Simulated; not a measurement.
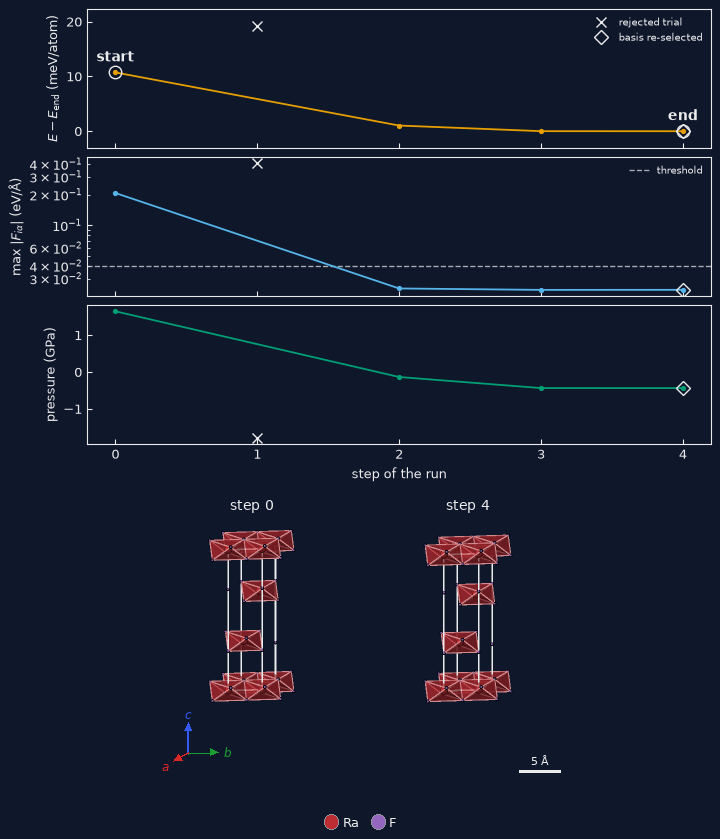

First and last geometry of a relaxation of crystalline RaF2 (built on the CdCl2 type), with the history of the run. The picture is a polyhedral view of the conventional cell (3 times the calculation's cell), seen slightly off an axis. Lengths and directions refer to the drawn axes.

Case: volume 30.872 Å^3/atom.

The calculation used an electronic-structure code, DFT PBEsol, scalar-relativistic, plane waves, PAW.

The input:
```yaml
crystal:
  lattice:
    - [2.117122267, 1.2223211109, 5.9649989961]
    - [-2.117122267, 1.2223211109, 5.9649989961]
    - [0.0, -2.4446422214, 5.9649989961]
  atoms:
    - { symbol: Ra, position: [0.0, 0.0, 0.0] }
    - { symbol: F, position: [0.2805131775, 0.2805131775, 0.2805131775] }
    - { symbol: F, position: [0.7194868225, 0.7194868225, 0.7194868225] }
basis:
  ecutwfc: 600
  ecutrho_ratio: 5
kpoints:
  mp_grid: { grid: [6, 6, 6] }
hamiltonian:
  xc: pbesol
scf:
  occupations: { method: gaussian, width: 0.05 }
output:
  forces: true
  stress: true
  eigenvalues: true
relax:
  f_tol: 0.04
  max_steps: 40
  cell: { stress_tol: 0.4, fix: [volume] }
```

### Did the run converge, and what did it change?

It converged. The largest moves relative to the cell, 0.058 Å, are those of F2 and F3. F2 goes along −c. Ra stays in place. The drawn cell changes at constant volume: a = b 4.234 → 4.308 Å (+1.8 %), c 17.895 → 17.284 Å (−3.4 %). Some distances before and after: Ra1–F2 2.621 → 2.670 Å. The space group stays R-3m (No. 166). The energy falls by 10.7 meV per atom in 2 accepted moves (4 points after the start). Largest force component: 0.21 eV/Å at the start, 0.023 eV/Å at the end. The pressure goes from 1.65 to −0.43 GPa. The line search rejected the trial step at point 1 of the run, counted from 0. The SCF was repeated once at an unchanged geometry on a basis and grid sized afresh for the cell, which shifted the energy by less than 0.05 meV per atom at most. The run took about 40 core-seconds on a shared host.

```tsv
step	E − E(0), meV/atom	largest force component, eV/Å	pressure, GPa	note
0	0.00	0.2083	1.65	
1	8.55	0.4092	-1.79	rejected
2	-9.70	0.0240	-0.13	
3	-10.73	0.0232	-0.43	
4	-10.74	0.0233	-0.43	same geometry, new basis
```
